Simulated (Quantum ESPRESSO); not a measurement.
**ZnS (F-43m): third-order response**

Wanted: vibrational spectra of ZnS (F-43m) from linear and non-linear response.

Main program and level: Quantum ESPRESSO 8.0 development, patched; DFT LDA, scalar-relativistic, plane waves, PseudoDojo norm-conserving pseudopotentials.

The database entry behind the starting cell differs from later determinations by our own check (about 0.1 % short), so it need not match the best structure at ambient conditions.

**1. The starting structure**

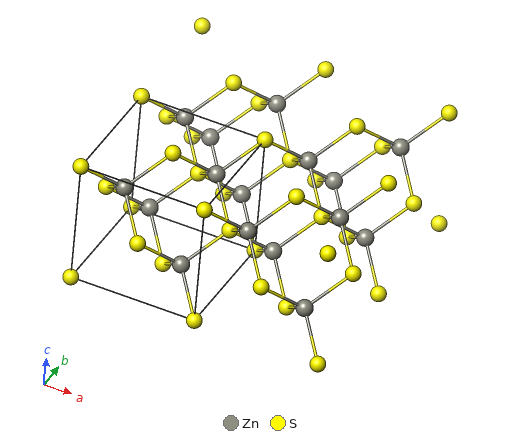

The cell as given, from a free direction (zinc grey, sulfur yellow). 2×2×1 cells are drawn. This picture shows the conventional cell, with its axes. Bonds to atoms that aren't drawn are left out. Some periodic images of atoms are drawn too.

**2. A first look**

A cheap run with smearing and empty bands tells whether the crystal has a gap, which decides between fixed occupations and smearing later on.

Input file probe.in:

```
&CONTROL
  calculation = 'scf'
  prefix      = 'x'
  outdir      = './tmp'
  pseudo_dir  = './pseudo'
  tprnfor     = .true.
  tstress     = .true.
  verbosity   = 'high'
/
&SYSTEM
  ibrav       = 2
  celldm(1)   = 10.21207998
  nat         = 2
  ntyp        = 2
  ecutwfc     = 84.0
  occupations = 'smearing'
  smearing    = 'gaussian'
  degauss     = 0.01
/
&ELECTRONS
  conv_thr         = 1.0d-07
  mixing_beta      = 0.7
  electron_maxstep = 100
/
ATOMIC_SPECIES
 Zn     65.3800  Zn.upf
 S      32.0600  S.upf
ATOMIC_POSITIONS crystal
 Zn     0.250000000   0.250000000   0.250000000
 S      0.000000000   0.000000000   0.000000000
K_POINTS automatic
 6 6 6 0 0 0
```

Started as:

```bash
$ OMP_NUM_THREADS=1 mpirun -n 4 pw.x -nk 4 -in probe.in > probe.out
```

The program printed:

```text
[banners, grids, parts of the stress and lines that vanish by symmetry left out]
Program PWSCF v.8.0dev
     WARNING: in Zn.upf r*V + 2Z of the local potential grows by 2.5E-04 Ry bohr beyond 6 bohr.
     This is noise, and it is removed from  9.08 to  12.95 bohr, as mend_local_tail asks.
[...]
kinetic-energy cutoff     =      84.0000  Ry
     charge density cutoff     =     336.0000  Ry
     scf convergence threshold =      1.0E-07
[...]
Exchange-correlation= SLA-PW-NOGX-NOGC
                           (   1   4   0   0   0   0   0)
[...]
24 Sym. Ops. (no inversion) found
[...]
(     0          1          0      )
                  (     0          0          1      )
[...]
(  0.0000000  1.0000000  0.0000000 )
                  (  0.0000000  0.0000000  1.0000000 )
[...]
(  0.0000000  1.0000000  0.0000000 )
[...]
(    -1          0          1      )
                  (    -1          0          0      )
[...]
(  0.0000000  0.0000000  1.0000000 )
                  (  0.0000000 -1.0000000  0.0000000 )
[...]
number of k points=    16  Gaussian smearing, width (Ry)=  0.0100
[...]
End of self-consistent calculation
[...]
the Fermi energy is     8.2184 ev
!    total energy              =    -440.07894004 Ry
[...]
convergence has been achieved in   7 iterations
[...]
atom    1 type  1   force =     0.00000000    0.00000000   -0.00000000
     atom    2 type  2   force =     0.00000000    0.00000000    0.00000000
[...]
Total force =     0.000000     Total SCF correction =     0.000000
[...]
total   stress  (Ry/bohr**3)                   (kbar)     P=      -45.64
[...]
XML data file, charge density, pseudopotentials, collected wavefunctions

   JOB DONE.
```

Run time: 12 s. Hardware: 4 MPI ranks of AMD EPYC (Zen 3), shared host.

Read from the output:

```
volume per atom   : 19.73 Å³
pressure          : -4.564 GPa
gap on the k-mesh : 1.857 eV
```

A gap of 1.9 eV opens on this mesh, so the crystal is taken as an insulator; the start stands at -4.6 GPa.

**3. Relaxation**

The relaxation runs at a cutoff a fifth above that of the response, since stress converges more slowly with the basis than frequencies do. Forces and stress are brought to rest with tight thresholds.

Input file relax.in:

```
&CONTROL
  calculation   = 'vc-relax'
  prefix        = 'x'
  outdir        = './tmp'
  pseudo_dir    = './pseudo'
  tprnfor       = .true.
  tstress       = .true.
  forc_conv_thr = 2.0d-05
  etot_conv_thr = 1.0d-07
  nstep         = 40
/
&SYSTEM
  ibrav       = 2
  celldm(1)   = 10.21207998
  nat         = 2
  ntyp        = 2
  ecutwfc     = 101
  occupations = 'fixed'
  nbnd        = 15
/
&ELECTRONS
  conv_thr         = 1.0d-11
  mixing_beta      = 0.7
  electron_maxstep = 100
/
&IONS
/
&CELL
  press_conv_thr = 0.2
/
ATOMIC_SPECIES
 Zn     65.3800  Zn.upf
 S      32.0600  S.upf
ATOMIC_POSITIONS crystal
 Zn     0.250000000   0.250000000   0.250000000
 S      0.000000000   0.000000000   0.000000000
K_POINTS automatic
 8 8 8 0 0 0
```

Started as:

```bash
$ OMP_NUM_THREADS=1 mpirun -n 4 pw.x -nk 4 -in relax.in > relax.out
```

The program printed:

```text
[banners, grids, parts of the stress and lines that vanish by symmetry left out]
[banner, memory and clock lines left out]
Program PWSCF v.8.0dev

[...]
kinetic-energy cutoff     =     101.0000  Ry
     charge density cutoff     =     404.0000  Ry
     scf convergence threshold =      1.0E-11
[...]
energy convergence thresh.=      1.0E-07
     force convergence thresh. =      2.0E-05
     press convergence thresh. =      2.0E-01
     Exchange-correlation= SLA-PW-NOGX-NOGC
                           (   1   4   0   0   0   0   0)
[...]
24 Sym. Ops. (no inversion) found
[...]
number of k points=    29
[...]
End of self-consistent calculation
[...]
highest occupied, lowest unoccupied level (ev):     7.0305    8.8888
!    total energy              =    -440.07920735 Ry
[...]
convergence has been achieved in   9 iterations
[...]
atom    1 type  1   force =     0.00000000    0.00000000   -0.00000000
     atom    2 type  2   force =    -0.00000000   -0.00000000    0.00000000
     Total force =     0.000000     Total SCF correction =     0.000000
[...]
total   stress  (Ry/bohr**3)                   (kbar)     P=      -46.19
[...]
number of bfgs steps    =   0
[...]
CELL_PARAMETERS (alat= 10.21207998)
[...]
ATOMIC_POSITIONS (crystal)
Zn               0.2500000000        0.2500000000        0.2500000000
S                0.0000000000        0.0000000000       -0.0000000000
[...]
New effective cutoffs (rho, wfc):  410.34  102.60
[...]
End of self-consistent calculation
[...]
highest occupied, lowest unoccupied level (ev):     7.3783    9.3405
!    total energy              =    -440.08082362 Ry
[...]
convergence has been achieved in   8 iterations
[...]
atom    1 type  1   force =     0.00000000    0.00000000    0.00000000
     atom    2 type  2   force =     0.00000000    0.00000000   -0.00000000
     Total force =     0.000000     Total SCF correction =     0.000000
[...]
total   stress  (Ry/bohr**3)                   (kbar)     P=      -29.87
[...]
number of bfgs steps    =   1
[...]
CELL_PARAMETERS (alat= 10.21207998)
[...]
ATOMIC_POSITIONS (crystal)
Zn               0.2500000000        0.2500000000        0.2500000000
S               -0.0000000000        0.0000000000        0.0000000000
[...]
New effective cutoffs (rho, wfc):  420.25  105.08
[...]
End of self-consistent calculation
[...]
highest occupied, lowest unoccupied level (ev):     7.9233   10.0452
!    total energy              =    -440.08182763 Ry
[...]
convergence has been achieved in   9 iterations
[...]
atom    1 type  1   force =     0.00000000    0.00000000   -0.00000000
     atom    2 type  2   force =     0.00000000    0.00000000    0.00000000
     Total force =     0.000000     Total SCF correction =     0.000000
[...]
total   stress  (Ry/bohr**3)                   (kbar)     P=       -1.47
[...]
number of bfgs steps    =   2
[...]
CELL_PARAMETERS (alat= 10.21207998)
[...]
ATOMIC_POSITIONS (crystal)
[...]
New effective cutoffs (rho, wfc):  420.76  105.21
[...]
End of self-consistent calculation
[...]
highest occupied, lowest unoccupied level (ev):     7.9516   10.0817
!    total energy              =    -440.08182976 Ry
[...]
convergence has been achieved in   7 iterations
[...]
atom    1 type  1   force =    -0.00000000   -0.00000000   -0.00000000
     atom    2 type  2   force =     0.00000000    0.00000000    0.00000000
     Total force =     0.000000     Total SCF correction =     0.000000
[...]
total   stress  (Ry/bohr**3)                   (kbar)     P=        0.10
[...]
number of bfgs steps    =   3
[...]
CELL_PARAMETERS (alat= 10.21207998)
[...]
ATOMIC_POSITIONS (crystal)
[...]
New effective cutoffs (rho, wfc):  420.73  105.20
[...]
End of self-consistent calculation
[...]
highest occupied, lowest unoccupied level (ev):     7.9498   10.0794
!    total energy              =    -440.08182977 Ry
[...]
convergence has been achieved in   5 iterations
[...]
atom    1 type  1   force =    -0.00000000    0.00000000   -0.00000000
     atom    2 type  2   force =    -0.00000000   -0.00000000    0.00000000
     Total force =     0.000000     Total SCF correction =     0.000000
[...]
total   stress  (Ry/bohr**3)                   (kbar)     P=       -0.00
[...]
bfgs converged in   5 scf cycles and   4 bfgs steps
[...]
End of BFGS Geometry Optimization
     Final enthalpy           =    -440.0818297689 Ry
     File ./tmp/x.bfgs deleted, as requested
[...]
CELL_PARAMETERS (alat= 10.21207998)
[...]
ATOMIC_POSITIONS (crystal)
Zn               0.2500000000        0.2500000000        0.2500000000
S                0.0000000000        0.0000000000       -0.0000000000
[...]
Final scf calculation at the relaxed structure.
[...]
kinetic-energy cutoff     =     101.0000  Ry
     charge density cutoff     =     404.0000  Ry
     scf convergence threshold =      1.0E-13
[...]
press convergence thresh. =      2.0E-01
     Exchange-correlation= SLA-PW-NOGX-NOGC
                           (   1   4   0   0   0   0   0)
[...]
24 Sym. Ops. (no inversion) found
[...]
number of k points=    29
[...]
End of self-consistent calculation
[...]
highest occupied, lowest unoccupied level (ev):     7.9498   10.0794
!    total energy              =    -440.08182795 Ry
[...]
convergence has been achieved in  13 iterations
[...]
atom    1 type  1   force =    -0.00000000    0.00000000    0.00000000
     atom    2 type  2   force =     0.00000000    0.00000000   -0.00000000
     Total force =     0.000000     Total SCF correction =     0.000000
[...]
total   stress  (Ry/bohr**3)                   (kbar)     P=        0.01
[...]
XML data file, charge density, pseudopotentials, collected wavefunctions
```

Wall time 1.9 min (4 MPI ranks).

The steps of the relaxation:

```
step  energy less that of the first step (eV)  largest force (eV/Å)  pressure (GPa)  volume (Å³)
   1                                   0.0000                0.0000           -4.62        39.45
   2                                  -0.0220                0.0000           -2.99        38.53
   3                                  -0.0357                0.0000           -0.15        37.18
   4                                  -0.0357                0.0000            0.01        37.11
   5                                  -0.0357                0.0000            0.00        37.11
   6                                  -0.0357                0.0000            0.00        37.11
```

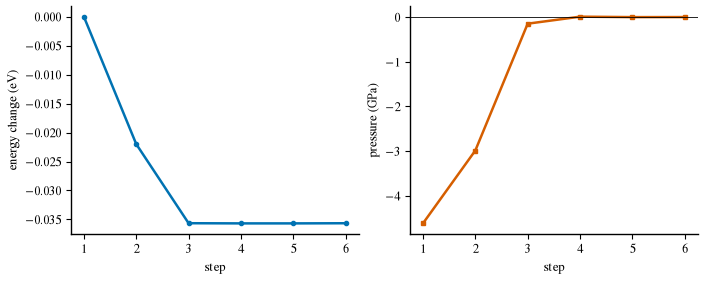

Energy and pressure along the relaxation.

```
conventional cell, symmetrised  before  after  change
                         a (Å)   5.404  5.295  -2.0 %
                         b (Å)   5.404  5.295  -2.0 %
                         c (Å)   5.404  5.295  -2.0 %
              volume (Å³/atom)   19.73  18.56  -5.9 %
```

The relaxed structure:

```cif
data_structure
_symmetry_space_group_name_H-M 'P 1'
_symmetry_Int_Tables_number 1
_cell_length_a 3.7441
_cell_length_b 3.7441
_cell_length_c 3.7441
_cell_angle_alpha 60.000
_cell_angle_beta 60.000
_cell_angle_gamma 60.000
_cell_volume 37.11
loop_
_atom_site_label
_atom_site_type_symbol
_atom_site_fract_x
_atom_site_fract_y
_atom_site_fract_z
_atom_site_occupancy
Zn1 Zn 0.25000 0.25000 0.25000 1
S2 S 0.00000 0.00000 0.00000 1
```

The last row of the table of steps is pw.x's closing run on a basis chosen anew for the final cell, so its energy can jump.

Read from the output:

```yaml
volume_per_atom: 18.56 Å³
pressure: 0.001 GPa
gap_on_the_k_mesh: 2.130 eV
```

The volume changes by -5.9 % from the cell with which this run began.

**4. Ground state**

Perturbation theory inherits every error of the wavefunctions, so the threshold is set near the limit of the arithmetic. With a gap, occupations are fixed, which also allows the response to an electric field.

Input file scf.in:

```
&CONTROL
  calculation = 'scf'
  prefix      = 'x'
  outdir      = './tmp'
  pseudo_dir  = './pseudo'
  tprnfor     = .true.
  tstress     = .true.
/
&SYSTEM
  ibrav       = 2
  celldm(1)   = 10.00599032
  nat         = 2
  ntyp        = 2
  ecutwfc     = 84.0
  occupations = 'fixed'
  nbnd        = 15
/
&ELECTRONS
  conv_thr         = 1.0d-12
  mixing_beta      = 0.7
  electron_maxstep = 100
/
ATOMIC_SPECIES
 Zn     65.3800  Zn.upf
 S      32.0600  S.upf
ATOMIC_POSITIONS crystal
 Zn     0.250000000   0.250000000   0.250000000
 S      0.000000000   0.000000000   0.000000000
K_POINTS automatic
 8 8 8 0 0 0
```

Started as:

```bash
$ OMP_NUM_THREADS=1 mpirun -n 4 pw.x -nk 4 -in scf.in > scf.out
```

The program printed:

```text
[banners, grids, parts of the stress and lines that vanish by symmetry left out]
[banner, memory and clock lines left out]
Program PWSCF v.8.0dev

[...]
kinetic-energy cutoff     =      84.0000  Ry
     charge density cutoff     =     336.0000  Ry
     scf convergence threshold =      1.0E-12
[...]
Exchange-correlation= SLA-PW-NOGX-NOGC
                           (   1   4   0   0   0   0   0)
[...]
24 Sym. Ops. (no inversion) found
[...]
number of k points=    29
[...]
End of self-consistent calculation
[...]
highest occupied, lowest unoccupied level (ev):     7.9498   10.0795
!    total energy              =    -440.08181367 Ry
[...]
convergence has been achieved in  10 iterations
[...]
atom    1 type  1   force =     0.00000000    0.00000000    0.00000000
     atom    2 type  2   force =     0.00000000    0.00000000    0.00000000
     Total force =     0.000000     Total SCF correction =     0.000000
[...]
total   stress  (Ry/bohr**3)                   (kbar)     P=        0.00
[...]
XML data file, charge density, pseudopotentials, collected wavefunctions
```

Wall time 22 s (4 MPI ranks).

Numbers from this step:

* pressure: 0 GPa

The cell stands at 0 GPa, close enough for phonons.

(Continued in part 2 of 3.)

[Host names and launcher messages were left out of these logs when they were recorded.]

[Logs are printed without paths, hosts, clocks, repeated set-up lines and the standing remarks that a program may print on its own settings, such as how far it seeks lower states.]

[Hosts, paths, dates, database ids (printed as entryN), source tags and the programs' standing remarks are cut or masked in the printed files.]
